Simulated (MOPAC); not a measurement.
## Frequency calculation, with input and output: SiNH2Cl2

The run: frequency calculation of SiNH2Cl2, multiplicity 2. Method and program: PM6-DH2X, unrestricted, dispersion DH2X (MOPAC 23.2.5).

The geometry was optimised with PM6-DH2X.

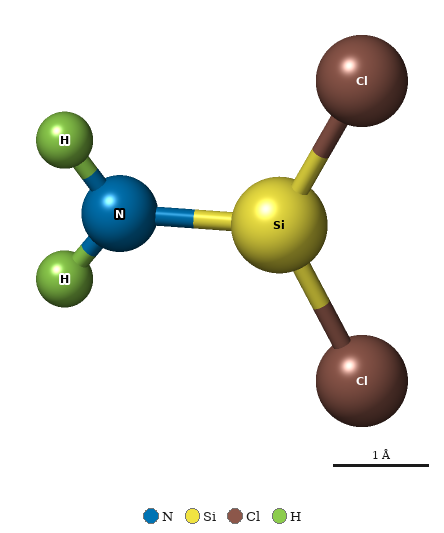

Fig. 1: The structure (ball-and-stick view, seen at a tilt). Bond lengths as drawn: Cl–Si 1.99 Å, H–N 1.01 Å and N–Si 1.70 Å.

**The input (job.mop)**
```
PM6-DH2X FORCE THERMO(298,398,100) DOUBLET UHF AUX(PRECISION=6) T=10M THREADS=1
job Cl2H2NSi

N     -0.179251 1     0.949787 1    -0.078513 1
Si     0.089717 1    -0.719479 1     0.078030 1
Cl     1.224769 1    -1.287715 1     1.612093 1
Cl    -0.766835 1    -1.881026 1    -1.293730 1
H      0.188090 1     1.665808 1     0.538802 1
H     -0.733151 1     1.391346 1    -0.804401 1
```

Hardware: 1 thread of Arm Neoverse V2, 24 GiB of memory available, shared host.

Run as:
```bash
mopac job.mop
```

**What the program printed**
```
MOPAC v23.2.5
PM6-DH2X CALCULATION RESULTS

 *  PM6-DH2X   - CORRECT DISPERSION, HALOGEN AND HYDROGEN BOND TERMS USING PM6-DH2X
 *  DOUBLET    - SPIN STATE DEFINED AS A DOUBLET
 *  UHF        - UNRESTRICTED HARTREE-FOCK CALCULATION
 *  FORCE      - FORCE CALCULATION SPECIFIED
 *  THREADS=1  - MULTI-THREADING NOT USED
 *  AUX        - OUTPUT AUXILIARY INFORMATION
 *  THERMO     - THERMODYNAMIC QUANTITIES TO BE CALCULATED
PM6-DH2X FORCE THERMO(298,398,100) DOUBLET UHF AUX(PRECISION=6) T=10M THREADS=1
 job Cl2H2NSi

   ATOM   CHEMICAL          X               Y               Z
  NUMBER   SYMBOL      (ANGSTROMS)     (ANGSTROMS)     (ANGSTROMS)

     1       N         -0.17925100  *   0.94978700  *  -0.07851300  *
     2      Si          0.08971700  *  -0.71947900  *   0.07803000  *
     3      Cl          1.22476900  *  -1.28771500  *   1.61209300  *
     4      Cl         -0.76683500  *  -1.88102600  *  -1.29373000  *
     5       H          0.18809000  *   1.66580800  *   0.53880200  *
     6       H         -0.73315100  *   1.39134600  *  -0.80440100  *

          CARTESIAN COORDINATES

    NO.       ATOM           X           Y           Z

     1         N         -0.1793      0.9498     -0.0785
     2        Si          0.0897     -0.7195      0.0780
     3        Cl          1.2248     -1.2877      1.6121
     4        Cl         -0.7668     -1.8810     -1.2937
     5         H          0.1881      1.6658      0.5388
     6         H         -0.7332      1.3913     -0.8044

           Empirical Formula: H2 N Si Cl2  =     6 atoms

      MOLECULAR POINT GROUP   :   C2v

 DOUBLET STATE CALCULATION

          UHF CALCULATION, NO. OF ALPHA ELECTRONS =   13
                           NO. OF BETA  ELECTRONS =   12

          *********************************************
          *                                           *
          *                 WARNING                   *
          *                                           *
          *********************************************

          Dispersion parameters missing for Silicon

          *********************************************
          *                                           *
          *              END OF WARNING               *
          *                                           *
          *********************************************

          HEAT OF FORMATION =     -62.786211 KCALS/MOLE

          CARTESIAN COORDINATE DERIVATIVES

   NUMBER  ATOM         X            Y            Z

     1       N     -0.007930    -0.003029    -0.000423
     2      Si      0.004286    -0.000603    -0.001984
     3      Cl     -0.000034     0.001290     0.001089
     4      Cl     -0.001223    -0.000789     0.000421
     5       H      0.000192    -0.004298    -0.000273
     6       H      0.004701     0.007435     0.001168

 DIPOLE           X         Y         Z       TOTAL
 POINT-CHG.    -1.909     0.000    -0.000     1.909
 HYBRID        -0.689    -0.000     0.000     0.689
 SUM           -2.598     0.000    -0.000     2.598

          GRADIENT NORM =   0.01405

          MOLECULAR WEIGHT =  115.01

          ROTATIONAL CONSTANTS IN CM(-1)

          A =    0.17603087   B =    0.07406496   C =    0.05213089

           PRINCIPAL MOMENTS OF INERTIA IN UNITS OF 10**(-40)*GRAM-CM**2

          A =      159.0218   B =      377.9487   C =      536.9705

          ORIENTATION OF MOLECULE IN FORCE CALCULATION

    NO.       ATOM         X         Y         Z

     1          N      -1.9935    0.0000   -0.0001
     2         Si      -0.2955    0.0000   -0.0001
     3         Cl       0.5843    1.7862   -0.0001
     4         Cl       0.5842   -1.7862    0.0002
     5          H      -2.5823    0.8259   -0.0004
     6          H      -2.5823   -0.8259    0.0003

    FIRST DERIVATIVES WILL BE USED IN THE CALCULATION OF SECOND DERIVATIVES

          ESTIMATED TIME TO COMPLETE CALCULATION =        0.56 SECONDS

    FOR POINT-GROUP C2v  THERE ARE   4 UNIQUE SYMMETRY FUNCTIONS.

 STEP:   1 TIME =     0.02 SECS, INTEGRAL =      0.02 TIME LEFT:    599.97
 STEP:   2 TIME =     0.02 SECS, INTEGRAL =      0.03 TIME LEFT:    599.95
 STEP:   3 TIME =     0.02 SECS, INTEGRAL =      0.05 TIME LEFT:    599.94
 STEP:   4 TIME =     0.02 SECS, INTEGRAL =      0.06 TIME LEFT:    599.92
 STEP:   5 TIME =     0.01 SECS, INTEGRAL =      0.07 TIME LEFT:    599.91
 STEP:   6 TIME =     0.01 SECS, INTEGRAL =      0.08 TIME LEFT:    599.91
 STEP:   7 TIME =     0.01 SECS, INTEGRAL =      0.09 TIME LEFT:    599.90
 STEP:   8 TIME =     0.02 SECS, INTEGRAL =      0.10 TIME LEFT:    599.88
 STEP:   9 TIME =     0.02 SECS, INTEGRAL =      0.12 TIME LEFT:    599.87
 STEP:  10                       INTEGRAL =      0.12 TIME LEFT:    599.87
 STEP:  11                       INTEGRAL =      0.12 TIME LEFT:    599.87
 STEP:  12                       INTEGRAL =      0.12 TIME LEFT:    599.87
 STEP:  13 TIME =     0.02 SECS, INTEGRAL =      0.13 TIME LEFT:    599.85
 STEP:  14 TIME =     0.02 SECS, INTEGRAL =      0.15 TIME LEFT:    599.84
 STEP:  15 TIME =     0.01 SECS, INTEGRAL =      0.16 TIME LEFT:    599.83
 STEP:  16                       INTEGRAL =      0.16 TIME LEFT:    599.83
 STEP:  17                       INTEGRAL =      0.16 TIME LEFT:    599.83
 STEP:  18                       INTEGRAL =      0.16 TIME LEFT:    599.83

(To convert to Hartree/Bohr^2, multiply by (10^(-21) x N x a0^2)/(4.184 x 627.51) =  0.0642)

           FORCE MATRIX IN MILLIDYNES/ANGSTROM

                  N  1      Si  2      Cl  3      Cl  4       H  5       H  6
 ------------------------------------------------------------------------------
     N    1   9.754485
    Si    2   4.129694   6.787003
    Cl    3   0.201775   2.137435   2.427607
    Cl    4   0.201392   2.136755   0.159491   2.427607
     H    5   3.899775   0.449703   0.034574   0.026640   4.443917
     H    6   3.899215   0.448233   0.027668   0.033189   0.645705   4.443917

          HEAT OF FORMATION =     -62.786211 KCALS/MOLE

          ZERO POINT ENERGY      15.521 KCAL/MOL

           NORMAL COORDINATE ANALYSIS (Total motion = 1 Angstrom)

   Root No.       1         2         3         4         5         6         7         8

                 1 A1      1 B1      1 B2      1 A2      2 A1      2 B2      3 B2      2 B1

                 114.7     130.0     150.9     192.9     398.1     537.8     640.9     656.6

           1    0.1591    0.0000    0.0000   -0.0000    0.1697    0.0000   -0.0000    0.0000
           2   -0.0000   -0.0000    0.1769   -0.0000   -0.0000    0.0679   -0.0750   -0.0000
           3    0.0000   -0.1249   -0.0000    0.0000    0.0000   -0.0000    0.0000   -0.0870
           4    0.1665   -0.0000   -0.0000   -0.0000    0.1253    0.0000    0.0000   -0.0000
           5   -0.0000    0.0000   -0.0603    0.0000   -0.0000    0.1861    0.0463    0.0000
           6    0.0000    0.2467    0.0000    0.0000    0.0000   -0.0000   -0.0000    0.0107
           7   -0.1019    0.0000   -0.0551   -0.0000   -0.0879   -0.0461   -0.0035   -0.0000
           8    0.1433   -0.0000   -0.0192    0.0000   -0.1628   -0.0836   -0.0097    0.0000
           9   -0.0000   -0.0660   -0.0000    0.0065    0.0000    0.0000   -0.0000    0.0001
          10   -0.1020    0.0000    0.0551    0.0000   -0.0879    0.0461    0.0035   -0.0000
          11   -0.1433   -0.0000   -0.0192   -0.0000    0.1628   -0.0836   -0.0097    0.0000
          12    0.0000   -0.0660    0.0000   -0.0065   -0.0000    0.0000    0.0000    0.0001
          13    0.1614    0.0000    0.1490    0.0000    0.1675   -0.2478    0.3690   -0.0000
          14    0.0005   -0.0000    0.2867   -0.0000   -0.0011   -0.1250    0.2189    0.0000
          15    0.0000   -0.2483   -0.0000   -0.4935    0.0000   -0.0000    0.0000    0.4510
          16    0.1614    0.0000   -0.1490   -0.0000    0.1675    0.2478   -0.3690   -0.0000
          17   -0.0005   -0.0000    0.2867    0.0000    0.0011   -0.1250    0.2189    0.0000
          18    0.0000   -0.2483   -0.0000    0.4935    0.0000    0.0000   -0.0000    0.4510

   Root No.       9        10        11        12

                 3 A1      4 A1      4 B2      5 A1

                 916.8    1528.4    2772.8    2817.5

           1    0.2598   -0.0593   -0.0000    0.0348
           2   -0.0000    0.0000   -0.0518   -0.0000
           3    0.0000   -0.0000    0.0000    0.0000
           4   -0.1598    0.0028   -0.0000    0.0017
           5    0.0000   -0.0000   -0.0007   -0.0000
           6   -0.0000    0.0000   -0.0000    0.0000
           7    0.0041   -0.0001   -0.0000   -0.0001
           8    0.0106   -0.0004   -0.0001   -0.0001
           9    0.0000   -0.0000    0.0000   -0.0000
          10    0.0041   -0.0001    0.0000   -0.0001
          11   -0.0106    0.0004   -0.0001    0.0001
          12    0.0000    0.0000    0.0000    0.0000
          13    0.2767    0.3750   -0.2929   -0.2637
          14    0.0347    0.2808    0.3722    0.4030
          15    0.0000   -0.0000   -0.0000   -0.0000
          16    0.2766    0.3750    0.2930   -0.2637
          17   -0.0347   -0.2809    0.3722   -0.4030
          18    0.0000    0.0000   -0.0000    0.0000

           MASS-WEIGHTED COORDINATE ANALYSIS (NORMAL COORDINATES)

   Root No.       1         2         3         4         5         6         7         8

                 1 A1      1 B1      1 B2      1 A2      2 A1      2 B2      3 B2      2 B1

                 114.7     130.0     150.9     192.9     398.1     537.8     640.9     656.6

           1    0.3239    0.0000    0.0000   -0.0000    0.3481    0.0000   -0.0000    0.0000
           2   -0.0000   -0.0000    0.6647   -0.0000   -0.0000    0.1875   -0.3904   -0.0000
           3    0.0000   -0.3043   -0.0000    0.0000    0.0000   -0.0000    0.0000   -0.4521
           4    0.4800   -0.0000   -0.0000   -0.0000    0.3640    0.0000    0.0000   -0.0000
           5   -0.0000    0.0001   -0.3210    0.0000   -0.0000    0.7274    0.3407    0.0000
           6    0.0000    0.8509    0.0000    0.0000    0.0000   -0.0000   -0.0000    0.0786
           7   -0.3303    0.0000   -0.3292   -0.0000   -0.2869   -0.2025   -0.0291   -0.0000
           8    0.4642   -0.0000   -0.1147    0.0000   -0.5314   -0.3670   -0.0804    0.0000
           9   -0.0001   -0.2557   -0.0000    0.0550    0.0000    0.0000   -0.0000    0.0012
          10   -0.3303    0.0000    0.3292    0.0000   -0.2869    0.2025    0.0291   -0.0000
          11   -0.4641   -0.0000   -0.1148   -0.0000    0.5314   -0.3670   -0.0804    0.0000
          12    0.0000   -0.2557    0.0000   -0.0550   -0.0001    0.0001    0.0000    0.0011
          13    0.0882    0.0000    0.1502    0.0000    0.0922   -0.1834    0.5149   -0.0000
          14    0.0003   -0.0000    0.2890   -0.0000   -0.0006   -0.0926    0.3055    0.0000
          15    0.0000   -0.1622   -0.0000   -0.7050    0.0000   -0.0000    0.0000    0.6283
          16    0.0882    0.0000   -0.1502   -0.0000    0.0922    0.1834   -0.5149   -0.0000
          17   -0.0003   -0.0000    0.2890    0.0000    0.0006   -0.0926    0.3055    0.0000
          18    0.0000   -0.1622   -0.0000    0.7050    0.0000    0.0000   -0.0000    0.6283

   Root No.       9        10        11        12

                 3 A1      4 A1      4 B2      5 A1

                 916.8    1528.4    2772.8    2817.5

           1    0.7190   -0.3164   -0.0000    0.1872
           2   -0.0000    0.0000   -0.2771   -0.0000
           3    0.0000   -0.0000    0.0000    0.0000
           4   -0.6263    0.0214   -0.0000    0.0131
           5    0.0000   -0.0000   -0.0053   -0.0000
           6   -0.0000    0.0000   -0.0000    0.0000
           7    0.0181   -0.0006   -0.0000   -0.0006
           8    0.0468   -0.0033   -0.0006   -0.0006
           9    0.0000   -0.0000    0.0000   -0.0000
          10    0.0181   -0.0006    0.0000   -0.0005
          11   -0.0468    0.0033   -0.0006    0.0006
          12    0.0000    0.0000    0.0000    0.0000
          13    0.2054    0.5368   -0.4201   -0.3803
          14    0.0257    0.4020    0.5339    0.5812
          15    0.0000   -0.0000   -0.0001   -0.0001
          16    0.2054    0.5368    0.4202   -0.3803
          17   -0.0257   -0.4020    0.5339   -0.5811
          18    0.0000    0.0001   -0.0000    0.0000

          DESCRIPTION OF VIBRATIONS

 VIBRATION          1    1A1         ATOM PAIR     ENERGY CONTRIBUTION    RADIAL
 FREQUENCY           114.73         N 1 -- H 5         +20.7% (246.3%)     33.8%
 TRANSITION DIPOLE   0.5242         N 1 -- H 6         +20.7% (246.3%)     33.8%
 TRAVEL (Ang.)       0.2539         Si2 -- Cl4         +19.8% (240.8%)      0.4%
 REDUCED MASS        9.1141         Si2 -- Cl3         +19.8% (240.8%)      0.4%
 EFFECTIVE MASS     81.7442         N 1 -- Si2         +19.1% (236.9%)    100.0%
 FORCE CONSTANT      0.0707

 VIBRATION          2    1B1         ATOM PAIR     ENERGY CONTRIBUTION    RADIAL
 FREQUENCY           129.98         N 1 -- Si2         +51.6% (131.6%)      0.0%
 TRANSITION DIPOLE   0.3859         Si2 -- Cl3         +22.0% ( 85.9%)      0.0%
 TRAVEL (Ang.)       0.1851         Si2 -- Cl4         +22.0% ( 85.9%)      0.0%
 REDUCED MASS       15.1469         N 1 -- H 6          +2.2% ( 27.4%)      0.0%
 EFFECTIVE MASS     36.3370
 FORCE CONSTANT      0.1508

 VIBRATION          3    1B2         ATOM PAIR     ENERGY CONTRIBUTION    RADIAL
 FREQUENCY           150.87         N 1 -- Si2         +36.5% (376.1%)      0.0%
 TRANSITION DIPOLE   0.1157         N 1 -- H 6         +30.3% (342.8%)     94.4%
 TRAVEL (Ang.)       0.3301         N 1 -- H 5         +30.3% (342.8%)     94.4%
 REDUCED MASS        4.1016         Si2 -- Cl4          +1.5% ( 75.7%)      1.0%
 EFFECTIVE MASS    118.1666
 FORCE CONSTANT      0.0550

 VIBRATION          4    1A2         ATOM PAIR     ENERGY CONTRIBUTION    RADIAL
 FREQUENCY           192.93         N 1 -- H 5         +50.0% (159.0%)      0.0%
 TRANSITION DIPOLE   0.0000         N 1 -- H 6         +50.0% (159.0%)      0.0%
 TRAVEL (Ang.)       0.8373
 REDUCED MASS        0.4985
 EFFECTIVE MASS      1.0616
 FORCE CONSTANT      0.0109

 VIBRATION          5    2A1         ATOM PAIR     ENERGY CONTRIBUTION    RADIAL
 FREQUENCY           398.15         Si2 -- Cl4         +23.6% ( 85.5%)     82.7%
 TRANSITION DIPOLE   1.6992         Si2 -- Cl3         +23.6% ( 85.5%)     82.7%
 TRAVEL (Ang.)       0.1293         N 1 -- H 5         +18.8% ( 76.3%)     33.5%
 REDUCED MASS       10.1283         N 1 -- H 6         +18.8% ( 76.3%)     33.5%
 EFFECTIVE MASS     35.2802         N 1 -- Si2         +15.3% ( 68.8%)    100.0%
 FORCE CONSTANT      0.9460

 VIBRATION          6    2B2         ATOM PAIR     ENERGY CONTRIBUTION    RADIAL
 FREQUENCY           537.83         Si2 -- Cl3         +29.3% ( 80.6%)     92.6%
 TRANSITION DIPOLE   3.0297         Si2 -- Cl4         +29.3% ( 80.6%)     92.6%
 TRAVEL (Ang.)       0.1116         N 1 -- Si2         +20.1% ( 66.7%)      0.0%
 REDUCED MASS       10.0703         N 1 -- H 5         +10.7% ( 48.7%)     13.2%
 EFFECTIVE MASS     28.8931         N 1 -- H 6         +10.7% ( 48.7%)     13.2%
 FORCE CONSTANT      1.7163

 VIBRATION          7    3B2         ATOM PAIR     ENERGY CONTRIBUTION    RADIAL
 FREQUENCY           640.89         N 1 -- H 6         +42.4% (113.4%)      9.6%
 TRANSITION DIPOLE   1.1134         N 1 -- H 5         +42.4% (113.4%)      9.6%
 TRAVEL (Ang.)       0.3299         N 1 -- Si2         +10.3% ( 55.9%)      0.0%
 REDUCED MASS        0.9666         Si2 -- Cl3          +2.4% ( 27.1%)     85.6%
 EFFECTIVE MASS      6.6264
 FORCE CONSTANT      0.2339

 VIBRATION          8    2B1         ATOM PAIR     ENERGY CONTRIBUTION    RADIAL
 FREQUENCY           656.58         N 1 -- H 5         +47.1% ( 61.3%)      0.0%
 TRANSITION DIPOLE   1.3998         N 1 -- H 6         +47.1% ( 61.3%)      0.0%
 TRAVEL (Ang.)       0.3378         N 1 -- Si2          +5.7% ( 21.4%)      0.0%
 REDUCED MASS        0.9001
 EFFECTIVE MASS      2.5437
 FORCE CONSTANT      0.2286

 VIBRATION          9    3A1         ATOM PAIR     ENERGY CONTRIBUTION    RADIAL
 FREQUENCY           916.83         N 1 -- Si2         +47.3% (106.7%)    100.0%
 TRANSITION DIPOLE   2.4692         N 1 -- H 5         +19.2% ( 68.0%)     38.5%
 TRAVEL (Ang.)       0.0955         N 1 -- H 6         +19.2% ( 68.0%)     38.5%
 REDUCED MASS        8.0693         Si2 -- Cl3          +7.1% ( 41.4%)     25.6%
 EFFECTIVE MASS     19.4653
 FORCE CONSTANT      3.9963

 VIBRATION         10    4A1         ATOM PAIR     ENERGY CONTRIBUTION    RADIAL
 FREQUENCY          1528.39         N 1 -- H 6         +47.0% ( 58.4%)      3.2%
 TRANSITION DIPOLE   0.6138         N 1 -- H 5         +47.0% ( 58.4%)      3.2%
 TRAVEL (Ang.)       0.2837         N 1 -- Si2          +6.0% ( 20.9%)    100.0%
 REDUCED MASS        0.5480
 EFFECTIVE MASS      1.8988
 FORCE CONSTANT      0.7542

 VIBRATION         11    4B2         ATOM PAIR     ENERGY CONTRIBUTION    RADIAL
 FREQUENCY          2772.78         N 1 -- H 6         +49.7% ( 72.0%)     98.0%
 TRANSITION DIPOLE   0.9121         N 1 -- H 5         +49.7% ( 72.0%)     98.0%
 TRAVEL (Ang.)       0.2179         N 1 -- Si2          +0.6% (  8.2%)      0.0%
 REDUCED MASS        0.5121
 EFFECTIVE MASS      1.4806
 FORCE CONSTANT      2.3195

 VIBRATION         12    5A1         ATOM PAIR     ENERGY CONTRIBUTION    RADIAL
 FREQUENCY          2817.49         N 1 -- H 6         +49.8% ( 69.5%)     97.6%
 TRANSITION DIPOLE   1.0373         N 1 -- H 5         +49.8% ( 69.5%)     97.6%
 TRAVEL (Ang.)       0.2218         N 1 -- Si2          +0.4% (  6.4%)    100.0%
 REDUCED MASS        0.4863
 EFFECTIVE MASS      1.2317
 FORCE CONSTANT      2.2744

      SYMMETRY NUMBER FOR POINT-GROUP C2v =  2

          SYSTEM IS A GROUND STATE

 job Cl2H2NSi

          MOLECULE IS NOT LINEAR

          THERE ARE 12 GENUINE VIBRATIONS IN THIS SYSTEM
          THIS THERMODYNAMICS CALCULATION IS LIMITED TO
          MOLECULES WHICH HAVE NO INTERNAL ROTATIONS

                    CALCULATED THERMODYNAMIC PROPERTIES
                                          *
   TEMP. (K)   PARTITION FUNCTION   H.O.F.    ENTHALPY  HEAT CAPACITY ENTROPY
                                   KCAL/MOL   CAL/MOLE    CAL/K/MOL  CAL/K/MOL

 298.00  VIB.     0.2255D+02                  2152.5735    12.6562    13.4150
         ROT.     0.1013D+06                   888.2803     2.9808    25.8856
         INT.     0.2285D+07                  3040.8538    15.6371    39.3006
         TRA.     0.1192D+28                  1480.4672     4.9680    40.1327
         TOT.                      -62.786    4521.3210    20.6051    79.4333

 298.00  VIB.     0.2255D+02                  2152.5735    12.6562    13.4150
         ROT.     0.1013D+06                   888.2803     2.9808    25.8856
         INT.     0.2285D+07                  3040.8538    15.6371    39.3006
         TRA.     0.1192D+28                  1480.4672     4.9680    40.1327
         TOT.                      -62.786    4521.3210    20.6051    79.4333

 398.00  VIB.     0.7257D+02                  3520.2677    14.5753    17.3592
         ROT.     0.1564D+06                  1186.3609     2.9808    26.7481
         INT.     0.1135D+08                  4706.6287    17.5562    44.1073
         TRA.     0.1841D+28                  1977.2682     4.9680    41.5703
         TOT.                      -60.624    6683.8969    22.5242    85.6776

   *: NOTE: HEATS OF FORMATION ARE RELATIVE TO THE
            ELEMENTS IN THEIR STANDARD STATE AT 298K
              (=  Standard Enthalpy of Formation).

            Hvib:  Zero-point energy is not included.
                   frequencies of less than zero cm-1 are not included.
            Hrot = (3/2)RT
            Htra = (3/2)RT + pV = (5/2)RT

            Heat capacity is Cp, not Cv

           FORCE CONSTANT IN CARTESIAN COORDINATES (Millidynes/A)

    ATOM   CHEMICAL       X               Y               Z
   NUMBER   SYMBOL  FORCE CONSTANT  FORCE CONSTANT  FORCE CONSTANT

      1       N        7.981628        5.552968        0.738215
      2      Si        5.894153        3.364036        0.246743
      3      Cl        0.614301        1.908984        0.025159
      4      Cl        0.614141        1.909143        0.025159
      5       H        1.980080        3.143635        0.112372
      6       H        1.980365        3.143350        0.112372

 *                    *
 * JOB ENDED NORMALLY *
 *                    *

 TOTAL JOB TIME:             0.20 SECONDS

 == MOPAC DONE ==
```

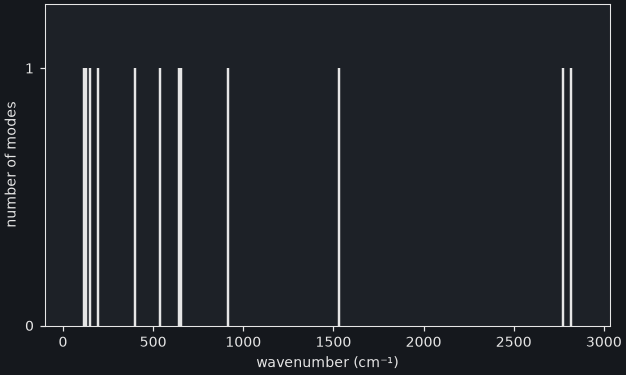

Fig. 2: Harmonic vibrational wavenumbers from the force constants; neighbouring modes closer than 12 cm⁻¹ are counted in one stick. 12 modes from 115 to 2817 cm⁻¹, none imaginary.

**Key numbers**

```tsv
quantity	value
outcome	converged
heat of formation	−62.79 kcal/mol
basis functions	33
zero-point energy	0.024735 hartree
wavenumbers, lowest and highest	115 and 2817 cm⁻¹
peak memory	0.089 GiB
```

MOPAC's energies along a path are heats of formation.
